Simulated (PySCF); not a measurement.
## Electronic structure of S2 (triplet) in real space

```xyz
2

S     0.0000    0.0000   -0.9445
S     0.0000    0.0000    0.9445
```

Level of theory: PySCF, PBE0/x2c-TZVPPall, spin-free X2C-1e, Gaussian nucleus, at a bond length of 1.889 Å.

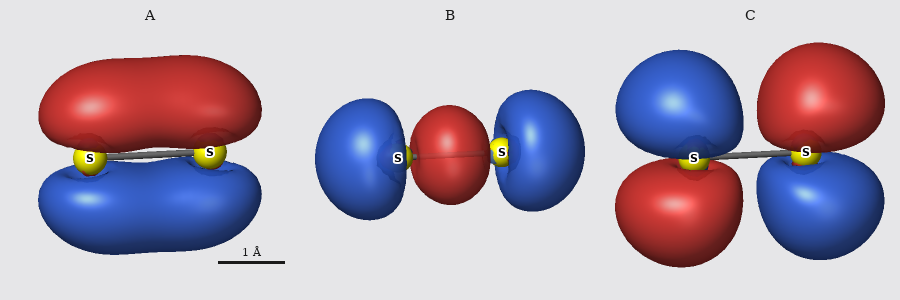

Figure 1. Three frontier β-spin orbitals, each drawn at the value that holds 80 % of its norm (blue and red are the two phases), in no order; of a degenerate pair one member is drawn.

Question: Name the orbitals and rank them from lowest to highest energy.

Answer: Orbital B: σg, occupied in this spin, −10.58 eV; with no node between the nuclei.
Orbital A: πu, occupied in this spin, −9.26 eV; with no node between the nuclei, bonding.
Orbital C: πg, empty in this spin, −3.48 eV; antibonding, with a node between the atoms.

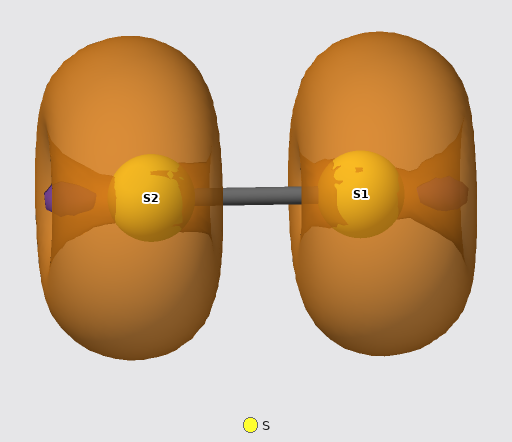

Figure 2. Isosurfaces of the spin density at +0.03 (orange) and −0.03 e/Å³ (purple), seen from one side.

Question: Describe the spin distribution.

Answer: The unpaired spin (2 electrons) lies mostly on S1 (about 1.0) and S2 (about 1.0), in electrons by Hirshfeld's partition.

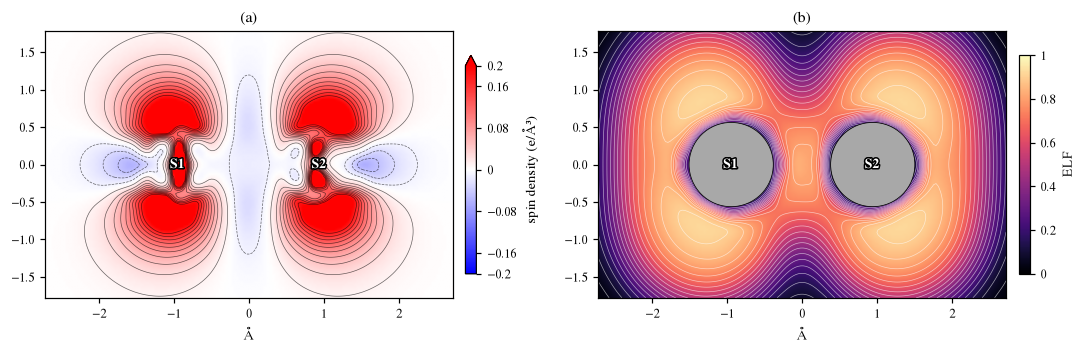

Figure 3. (a) spin density; (b) ELF on a plane that holds the molecular axis. Grey discs cover the atomic cores in the ELF map.

Question: Describe what can be read from this map.

Answer:
- The section cuts through S sites.
- S–S (1.89 Å): the ELF peaks at about 0.85 between the atoms; a covalent bond.
- The ELF also peaks beside S1 and S2, away from the bonds: non-bonding electrons, paired or unpaired.
